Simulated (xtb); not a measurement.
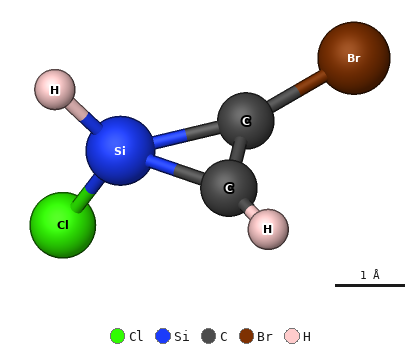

**Figure 1.** The structure (ball-and-stick view, seen at a tilt). Bond lengths as drawn: Br–C 1.90 Å, Cl–Si 2.00 Å, C–C 1.34 Å, C–H 1.07 Å, C–Si 1.87 Å and H–Si 1.44 Å.

**Property calculation of C$_{2}$H$_{2}$BrClSi (charge −1)**

- system: C$_{2}$H$_{2}$BrClSi, charge −1, multiplicity 2
- method: GFN1-xTB, ALPB solvent hexane (xtb 6.7.1)

The geometry was optimised with GFN2-xTB.

The input (struc.xyz)
```
7
C2H2BrClSi
Cl    -2.13958000    -1.10951000     1.13611000
Si    -0.49046000    -0.00592000     0.89393000
C      0.88860000    -0.52544000    -0.26260000
C      0.14337000     0.44307000    -0.80843000
Br     0.18186000     1.36074000    -2.47001000
H     -0.26530000     0.88067000     2.01229000
H      1.74272000    -1.11171000    -0.54699000
```

File .CHRG
```
-1
```

File .UHF
```
1
```

Machine: 1 thread of Intel Xeon (Granite Rapids), 176 GiB of memory available, shared host.

Launch command:
```bash
xtb struc.xyz --fod --alpb hexane --gfn 1 --norestart -P 1 | tee struc.out
```

What the program printed
```
* xtb version 6.7.1
   ID    Z sym.   atoms
    1   17 Cl     1
    2   14 Si     2
    3    6 C      3, 4
    4   35 Br     5
    5    1 H      6, 7

           -------------------------------------------------
          |                Calculation Setup                |
           -------------------------------------------------

          program call               : xtb struc.xyz --fod --alpb hexane --gfn 1 --norestart -P 1
          coordinate file            : struc.xyz
          omp threads                :                     1

           -------------------------------------------------
          |                 G F N 1 - x T B                 |
           -------------------------------------------------

      * Hamiltonian:
        H0-scaling (s, p, d)           1.850000    2.250000    2.000000
        zeta-weighting                 0.000000
      * Dispersion:
        s8                             2.400000
        a1                             0.630000
        a2                             5.000000
        s9                             0.000000
      * Repulsion:
        kExp                           1.500000
        rExp                           1.000000
      * Coulomb:
        alpha                          2.000000
        third order                    atomic
        anisotropic                    false
      * Halogen bond correction:
        rad-scale                      1.300000
        damping                        0.440000

      * Solvation model:               ALPB
        Solvent                        hexane
        Parameter file                 internal GFN1-xTB/ALPB
        Dielectric constant                1.8800E+00
        Reference state                gsolv [1 M gas/solution]
        Free energy shift                  4.1595E-03 Eh       2.6101E+00 kcal/mol
        Temperature                        2.9815E+02 K
        Density                            6.6000E-01 kg/L
        Solvent mass                       8.6180E+01 g/mol
        Interaction kernel             P16
        Born radius scaling (c1)           1.4775E+00
        Born radii integrator          GBOBC
        Born offset                        0.0000E+00 a0       0.0000E+00 AA
        H-bond correction              false
        Ion screening                  false
        Surface tension                    1.0000E-05 Eh       1.5569E+01 dyn/cm
        Grid points                               230 per atom

          ...................................................
          :                      SETUP                      :
          :.................................................:
          :  # basis functions                  42          :
          :  # atomic orbitals                  39          :
          :  # shells                           17          :
          :  # electrons                        29          :
          :  # halogen bonds                     0          :
          :  max. iterations                   250          :
          :  Hamiltonian                  GFN1-xTB          :
          :  restarted?                      false          :
          :  GBSA solvation                   true          :
          :  PC potential                    false          :
          :  electronic temp.         5000.0000000     K    :
          :  accuracy                    1.0000000          :
          :  -> integral cutoff          0.2500000E+02      :
          :  -> integral neglect         0.1000000E-07      :
          :  -> SCF convergence          0.1000000E-05 Eh   :
          :  -> wf. convergence          0.2000000E-04 e    :
          :  Broyden damping             0.4000000          :
          :  net charge                         -1          :
          :  unpaired electrons                  1          :
          ...................................................

 iter      E             dE          RMSdq      gap      omega  full diag
   1    -14.6679860 -0.146680E+02  0.127E+01    0.51       0.0  T
   2    -13.3138756  0.135411E+01  0.955E+00    0.88       1.0  T
   3    -15.3460971 -0.203222E+01  0.612E+00    0.70       1.0  T
   4    -15.5410557 -0.194959E+00  0.269E+00    0.56       1.0  T
   5    -15.5931785 -0.521228E-01  0.182E+00    0.61       1.0  T
   6    -15.5968186 -0.364006E-02  0.476E-01    0.42       1.0  T
   7    -15.6013990 -0.458040E-02  0.169E-01    0.48       1.0  T
   8    -15.6016159 -0.216928E-03  0.607E-02    0.49       1.0  T
   9    -15.6016188 -0.292826E-05  0.927E-03    0.49       4.1  T
  10    -15.6016198 -0.969531E-06  0.207E-03    0.49      18.3  T
  11    -15.6016198 -0.280639E-07  0.409E-04    0.49      92.3  T
  12    -15.6016198  0.207938E-08  0.415E-04    0.49      91.1  T
  13    -15.6016198 -0.324403E-08  0.131E-04    0.49     288.1  T
  14    -15.6016198 -0.763531E-10  0.387E-05    0.49     975.6  T

   *** convergence criteria satisfied after 14 iterations ***

         #    Occupation            Energy/Eh            Energy/eV
      -------------------------------------------------------------
         1        2.0000           -0.8093200             -22.0227
       ...           ...                  ...                  ...
         9        2.0000           -0.3686215             -10.0307
        10        1.9999           -0.3310797              -9.0091
        11        1.9998           -0.3207239              -8.7273
        12        1.9976           -0.2785178              -7.5789
        13        1.9953           -0.2675175              -7.2795
        14        1.9885           -0.2532694              -6.8918
        15        0.5942           -0.1143671              -3.1121 (HOMO)
        16        0.3121           -0.0963623              -2.6222 (LUMO)
        17        0.0895           -0.0722828              -1.9669
        18        0.0217           -0.0486979              -1.3251
        19        0.0010            0.0009312               0.0253
        20        0.0002            0.0237325               0.6458
       ...           ...                  ...                  ...
        39                          1.5865353              43.1718
      -------------------------------------------------------------
                  HL-Gap            0.0180048 Eh            0.4899 eV
             Fermi-level           -0.1459129 Eh           -3.9705 eV

 SCC (total)                   0 d,  0 h,  0 min,  0.007 sec
 SCC setup                      ...        0 min,  0.000 sec (  2.176%)
 Dispersion                     ...        0 min,  0.000 sec (  0.252%)
 classical contributions        ...        0 min,  0.000 sec (  0.089%)
 integral evaluation            ...        0 min,  0.002 sec ( 23.304%)
 iterations                     ...        0 min,  0.002 sec ( 34.548%)
 molecular gradient             ...        0 min,  0.003 sec ( 38.211%)
 printout                       ...        0 min,  0.000 sec (  1.349%)

         :::::::::::::::::::::::::::::::::::::::::::::::::::::
         ::                     SUMMARY                     ::
         :::::::::::::::::::::::::::::::::::::::::::::::::::::
         :: total energy             -15.476818593325 Eh    ::
         :: total w/o Gsasa/hb       -15.470840997330 Eh    ::
         :: gradient norm              0.129777433794 Eh/a0 ::
         :: HOMO-LUMO gap              0.489934781852 eV    ::
         ::.................................................::
         :: SCC energy               -15.601619841318 Eh    ::
         :: -> electrostatic           0.101897095334 Eh    ::
         :: -> Gsolv                  -0.042887891618 Eh    ::
         ::    -> Gelec               -0.036910295623 Eh    ::
         ::    -> Gsasa               -0.010137084699 Eh    ::
         ::    -> Ghb                  0.000000000000 Eh    ::
         ::    -> Gshift               0.004159488704 Eh    ::
         :: repulsion energy           0.128068410012 Eh    ::
         :: dispersion energy         -0.003267162019 Eh    ::
         :: halogen bond corr.         0.000000000000 Eh    ::
         :: add. restraining           0.000000000000 Eh    ::
         :: total charge              -1.000000000000 e     ::
         :::::::::::::::::::::::::::::::::::::::::::::::::::::

           -------------------------------------------------
          |                Property Printout                |
           -------------------------------------------------

    * Orbital Energies and Occupations

         #    Occupation            Energy/Eh            Energy/eV
      -------------------------------------------------------------
         1        2.0000           -0.8093200             -22.0227
       ...           ...                  ...                  ...
         3        2.0000           -0.5041519             -13.7187
         4        2.0000           -0.4585912             -12.4789
         5        2.0000           -0.4245271             -11.5520
         6        2.0000           -0.4045667             -11.0088
         7        2.0000           -0.3997941             -10.8790
         8        2.0000           -0.3903703             -10.6225
         9        2.0000           -0.3686215             -10.0307
        10        1.9999           -0.3310797              -9.0091
        11        1.9998           -0.3207239              -8.7273
        12        1.9976           -0.2785178              -7.5789
        13        1.9953           -0.2675175              -7.2795
        14        1.9885           -0.2532694              -6.8918
        15        0.5942           -0.1143671              -3.1121 (HOMO)
        16        0.3121           -0.0963623              -2.6222 (LUMO)
        17        0.0895           -0.0722828              -1.9669
        18        0.0217           -0.0486979              -1.3251
        19        0.0010            0.0009312               0.0253
        20        0.0002            0.0237325               0.6458
        21        0.0001            0.0339071               0.9227
        22        0.0000            0.0522066               1.4206
        23        0.0000            0.0553876               1.5072
        24        0.0000            0.0653212               1.7775
        25        0.0000            0.0689092               1.8751
        26        0.0000            0.0707885               1.9263
       ...           ...                  ...                  ...
        39                          1.5865353              43.1718
      -------------------------------------------------------------
                  HL-Gap            0.0180048 Eh            0.4899 eV
             Fermi-level           -0.1459129 Eh           -3.9705 eV

  Mulliken/CM5 charges         n(s)   n(p)   n(d)
     1Cl   -0.21663 -0.16872   1.892  5.300  0.025
     2Si   -0.11891 -0.33176   1.138  2.101  0.880
     3C    -0.22271 -0.23800   1.041  3.182  0.000
     4C    -0.09607 -0.07736   1.133  2.963  0.000
     5Br   -0.23440 -0.21813   1.950  5.180  0.104
     6H    -0.07874  0.01129   1.079  0.000  0.000
     7H    -0.03255  0.02268   1.033  0.000  0.000

NFOD :     0.8759

 Loewdin FODpop      n(s)   n(p)   n(d)
     1Cl    0.0454   0.000  0.016  0.029
     2Si    0.2784   0.014  0.142  0.123
     3C     0.1709   0.005  0.166  0.000
     4C     0.2059   0.025  0.181  0.000
     5Br    0.1637   0.002  0.074  0.088
     6H     0.0078   0.008  0.000  0.000
     7H     0.0037   0.004  0.000  0.000

Wiberg/Mayer (AO) data.
largest (>0.10) Wiberg bond orders for each atom

 ---------------------------------------------------------------------------
     #   Z sym  total        # sym  WBO       # sym  WBO       # sym  WBO
 ---------------------------------------------------------------------------
     1  17 Cl   1.344 --     2 Si   1.265
     2  14 Si   4.605 --     1 Cl   1.265     3 C    1.171     4 C    1.145
                             6 H    0.928
     3   6 C    3.689 --     4 C    1.423     2 Si   1.171     7 H    0.968
     4   6 C    3.568 --     3 C    1.423     2 Si   1.145     5 Br   0.948
     5  35 Br   1.109 --     4 C    0.948
     6   1 H    0.990 --     2 Si   0.928
     7   1 H    1.001 --     3 C    0.968
 ---------------------------------------------------------------------------

Topologies differ in total number of bonds
Writing topology from bond orders to xtbtopo.mol

 dipole moment from electron density (au)
     X       Y       Z
   0.4052  -0.2109   0.8002  total (Debye):    2.342

 cube_pthr     :   0.050
 cube_step     :   0.400
 cube_boundoffset     :   3.000
 non-zero P (%):   1.883   nmat:      17
 Grid Boundaries (x y z) :
   6.2932635118985338        5.5714259268160182        6.8026769833124661
  -7.0432202217154023       -5.1008274300017895       -7.6676424250737334
 Total # of points       33966
 writing fod.cub
 N    (numint) :  0.483
cpu  time for cube

           -------------------------------------------------
          | TOTAL ENERGY              -15.476818593325 Eh   |
          | GRADIENT NORM               0.129777433794 Eh/α |
          | HOMO-LUMO GAP               0.489934781852 eV   |
           -------------------------------------------------

------------------------------------------------------------------------
------------------------------------------------------------------------
 total:
 *  cpu-time:     0 d,  0 h,  0 min,  0.091 sec
 * ratio c/w:     1.000 speedup
 SCF:
 *  cpu-time:     0 d,  0 h,  0 min,  0.007 sec
 * ratio c/w:     1.000 speedup
```

File fod
```
0.04542036
    0.27842343
    0.17092200
    0.20586794
    0.16367124
    0.00783480
    0.00371393
```

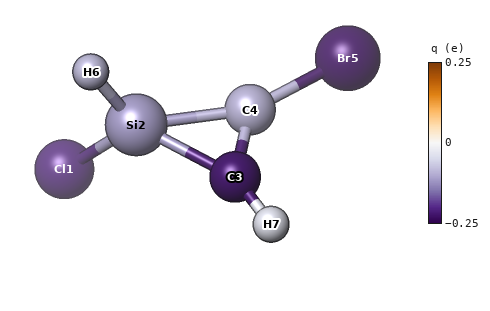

**Figure 2.** Mulliken charges, as the colour of each atom (ball-and-stick view, seen at a tilt; atoms are numbered from 1 in the order of the input). By element: Cl −0.22, Si −0.12, C −0.22 to −0.10, Br −0.23 and H −0.08 to −0.03 e.

Key numbers

| quantity | value |
| --- | --- |
| outcome | converged |
| electrons treated | 29 |
| total energy | −15.476819 hartree |
| dispersion energy | −0.003267 hartree |
| solvation energy | −0.042888 hartree |
| basis functions | 42 |
| peak memory | 0.07 GiB |
